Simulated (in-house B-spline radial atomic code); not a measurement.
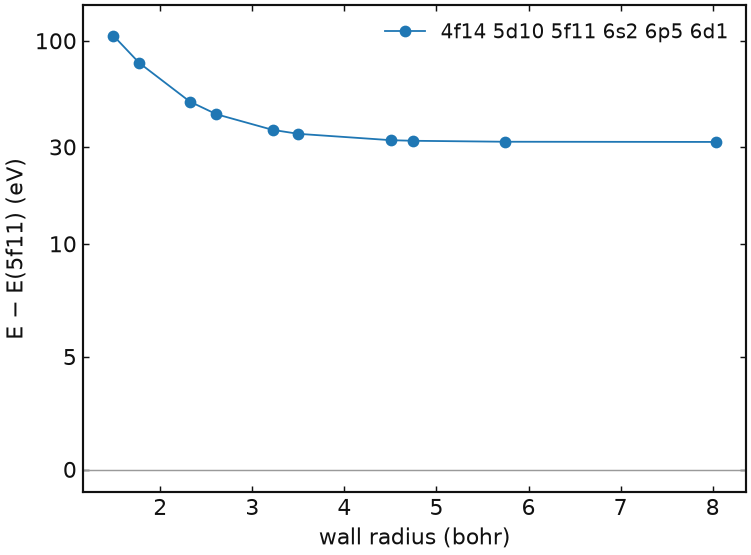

Fm³⁺ (Z = 100, 97 electrons) in the configuration [Rn] 5f11 (open shells shared over both j by 2j + 1). It is put inside a hard spherical wall of varying radius. Level of theory: Dirac-Hartree-Fock, average of configuration, Fermi nucleus, hard spherical wall, basis-set limit. Computed with an in-house B-spline radial code. The plot shows the energy of another filling against the starting one at the same radius, on a scale that is linear within ±10 eV and logarithmic beyond.

Which of the fillings is lower at each radius?

Answer. Against 5f11: 4f14 5d10 5f11 6s2 6p5 6d1 lies 31.8 eV above it at 8.04 bohr and never crosses it, ending at 106.3 eV at 1.49 bohr. At the tightest wall the lowest of the fillings run is 5f11; others weren't tried.

Time and hardware: 20 timed runs behind this needed 1 to 1.7 s of wall time each (median 1.4 s), on one thread (processor not recorded).
